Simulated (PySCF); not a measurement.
# NMR shielding calculation of C5H10O2

C5H10O2 (pivalic acid), SMILES CC(C)(C)C(=O)O, computed with GIAO KT3/pcSseg-1 NMR shielding, non-relativistic, gas phase (PySCF 2.14.0).

The geometry comes from this level: GFN2-xTB, MD frame at 6694.5 fs, 200 K. Figures and captions count atoms from 1; the log counts them from 0 in places.

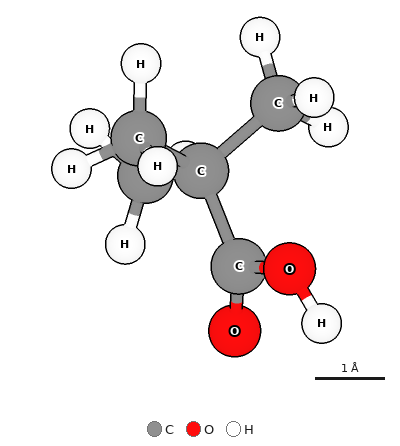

Fig. 1: The input geometry (ball-and-stick view, seen at a tilt). Bond lengths as drawn: C–C 1.52 to 1.57 Å, C–H 1.07 to 1.13 Å, C–O 1.21 to 1.36 Å and H–O 0.95 Å.

Input file
```
{"job": {"kind": "nmr", "xc": "KT3", "basis": "pcSseg-1", "pop": false}, "charge": 0, "multiplicity": 1}
C      5.296328    -2.509602     1.621673
C      4.845210    -2.125163     0.166877
C      3.333672    -1.971385     0.152349
C      5.493725    -0.791348    -0.247217
C      5.269942    -3.270474    -0.763998
O      5.737094    -4.327699    -0.422989
O      4.898797    -3.043222    -2.048228
H      5.526266    -1.687983     2.273136
H      4.548383    -3.044323     2.168302
H      6.080093    -3.242380     1.599419
H      2.905218    -1.352105     0.953744
H      2.823702    -2.921792     0.342060
H      3.039010    -1.643076    -0.856880
H      6.500784    -0.800685     0.198568
H      5.693541    -0.701059    -1.359036
H      4.848001     0.064940     0.003508
H      5.028368    -3.742420    -2.680538
```

The first line tells a small driver script what to run in PySCF; the rest is the geometry in Å.

Run on 1 CPU thread, shared host.

Command:
```bash
OMP_NUM_THREADS=1 python <driver script> task.json out
```

Output
```
coarse grid: 13808 points
cycle   1  E = -351.8012276644  dE =  7.509e-01  |g| = 1.139e+00  |ddm| = 3.505e+00
cycle   2  E = -350.9396118517  dE =  8.616e-01  |g| = 2.300e+00  |ddm| = 2.835e+00
cycle   3  E = -351.9760833879  dE = -1.036e+00  |g| = 6.289e-01  |ddm| = 2.339e+00
cycle   4  E = -352.0568194616  dE = -8.074e-02  |g| = 1.320e-01  |ddm| = 5.300e-01
cycle   5  E = -352.0590039263  dE = -2.184e-03  |g| = 6.484e-02  |ddm| = 1.127e-01
cycle   6  E = -352.0599566483  dE = -9.527e-04  |g| = 1.385e-02  |ddm| = 6.331e-02
cycle   7  E = -352.0599965557  dE = -3.991e-05  |g| = 5.161e-03  |ddm| = 1.590e-02
cycle   8  E = -352.0600028386  dE = -6.283e-06  |g| = 7.788e-04  |ddm| = 5.766e-03
final grid: 132176 points
cycle   9  E = -352.1295791265  dE = -2.217e-04  |g| = 1.711e-02  |ddm| = 5.519e-02
cycle  10  E = -352.1294454109  dE =  1.337e-04  |g| = 3.195e-02  |ddm| = 3.483e-02
cycle  11  E = -352.1296189475  dE = -1.735e-04  |g| = 6.929e-03  |ddm| = 2.488e-02
cycle  12  E = -352.1296284065  dE = -9.459e-06  |g| = 1.450e-03  |ddm| = 5.351e-03
cycle  13  E = -352.1296287681  dE = -3.616e-07  |g| = 3.934e-04  |ddm| = 1.182e-03
cycle  14  E = -352.1296288048  dE = -3.668e-08  |g| = 9.415e-05  |ddm| = 5.048e-04
cycle  15  E = -352.1296288067  dE = -1.964e-09  |g| = 2.886e-05  |ddm| = 1.079e-04
cycle  16  E = -352.1296288069  dE = -1.958e-10  |g| = 5.442e-06  |ddm| = 3.214e-05
```

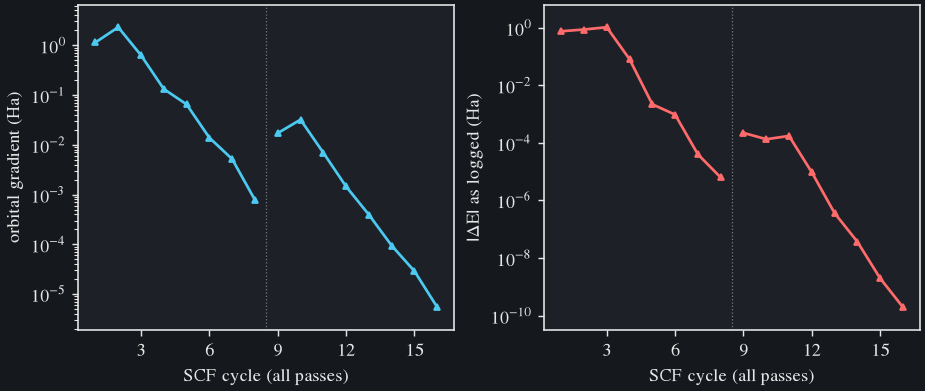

Fig. 2: Convergence of the self-consistent field: orbital gradient and size of the energy change against the SCF cycle. The dotted line marks the change from a coarse to the final integration grid. The first 8 cycles use a coarse grid, the final grid takes over at cycle 9, and the field converges after 16 cycles in all.

```
converged SCF energy = -352.1296288069

GIAO shielding tensors (ppm)
atom      isotropic    diamagn.    paramagn.     s11        s22        s33       span
  0 C      159.732     242.614     -82.882    134.177    150.484    194.536     60.360
  1 C      142.789     243.291    -100.502    132.318    135.012    161.037     28.718
  2 C      152.898     255.177    -102.279    136.273    139.557    182.865     46.593
  3 C      152.639     237.809     -85.170    130.766    143.079    184.073     53.307
  4 C       15.421     249.976    -234.555    -82.451     62.513     66.200    148.651
  5 O      -90.703     390.995    -481.698   -313.141   -223.042    264.073    577.213
  6 O      140.051     399.493    -259.442     -3.153    175.272    248.034    251.187
  7 H       31.220      29.227       1.993     27.304     29.418     36.939      9.634
  8 H       31.435      31.783      -0.347     27.512     29.431     37.363      9.851
  9 H       29.576      27.816       1.760     25.177     28.499     35.050      9.873
 10 H       30.012      37.822      -7.810     26.928     27.720     35.389      8.462
 11 H       30.350      36.823      -6.473     26.989     28.173     35.889      8.899
 12 H       29.659      37.583      -7.925     25.549     28.241     35.187      9.638
 13 H       29.748      24.648       5.101     25.158     28.659     35.428     10.270
 14 H       28.875      26.063       2.811     24.653     28.116     33.855      9.202
 15 H       29.880      29.571       0.309     26.632     28.101     34.908      8.276
 16 H       26.298      28.613      -2.315     19.788     24.122     34.984     15.196
```

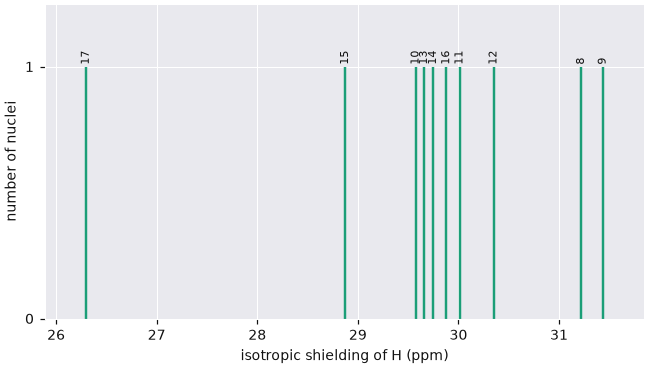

Fig. 3: Isotropic shieldings of the hydrogen nuclei in this fixed geometry, labelled by atom number; shielding grows to the right, so chemical shift grows to the left. The least shielded is H17 (26.3 ppm), the most shielded H9 (31.4 ppm).

Key numbers

| quantity | value |
| --- | --- |
| outcome | converged |
| total energy | −352.129629 hartree |
| HOMO | −6.41 eV |
| LUMO | −0.93 eV |
| dipole moment | 1.66 D |
| isotropic shielding, C | 15.4 to 159.7 ppm |
| isotropic shielding, O | −90.7 to 140.1 ppm |
| isotropic shielding, H | 26.3 to 31.4 ppm |
| wall time | 27 s |
| peak memory | 0.64 GiB |

Hardware: one thread of Arm Neoverse V2. The machine was shared with other jobs.
